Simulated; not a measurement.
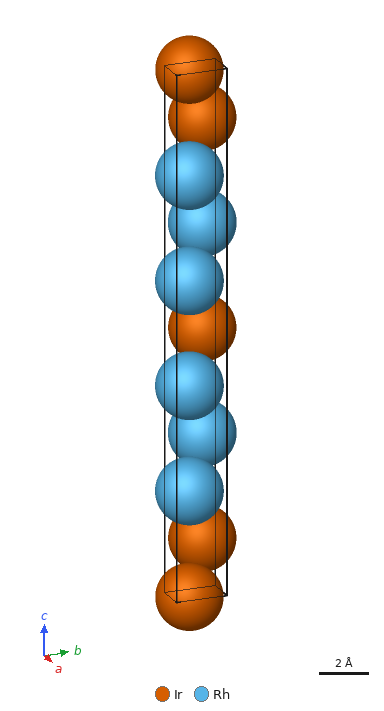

An orthographic space-filling view of the structure, slightly off an axis. The parallelepiped is the conventional unit cell.

Ir$_{2}$Rh$_{3}$, space group P-6m2 (No. 187), a = 2.735 Å, b = 2.735 Å, c = 22.052 Å, α = 90.00°, β = 90.00°, γ = 120.00°. The structure comes from a structure type filled with these elements by a generator (whether the compound takes this form wasn't checked). Earlier steps of the study may have refined or changed the cell and positions. It went into a calculation with the program.

This one geometry was computed with an electronic-structure code (DFT, plane waves, PAW) at three levels of theory: r2SCAN, PBEsol and PBE.

Question: Which level gives the highest pressure at this volume, and what does that say about its equilibrium volume?

Answer: Highest: PBE (0.0 GPa), which points to the largest equilibrium volume. Lowest, with the smallest volume: PBEsol (-10.7 GPa). Levels within 0.5 GPa of each other can't be told apart.

Question: How does the band gap change with the level of theory?

Answer: All levels give a metal.

Question: Collect the results in a table.

Answer:
| level | cutoff (eV) | k-mesh of the run's cell | gap (eV) | pressure (GPa) |
| --- | --- | --- | --- | --- |
| r2SCAN | 500 | 18×18×2 | metal | -6.7 |
| PBEsol | 420 | 18×18×2 | metal | -10.7 |
| PBE | 420 | 18×18×2 | metal | 0.0 |

Gaps are taken on the k-mesh, the band path or extra points of each run.

Wall times with 10 atoms in the input: PBE single point, 2.3 min; PBEsol single point, 2.8 min; r2SCAN single point, 4.7 min. They ran on 4 threads of AMD EPYC 7R43 (Zen 3). Launch command: `dft run input.yaml --threads 4 --pin off --max-ram 8192MiB --backend cpu --events-out ev --progress --plain --runs-dir out`. The times give a sense of scale, and aren't a controlled comparison. The hosts were shared with other jobs. The program was a development build.
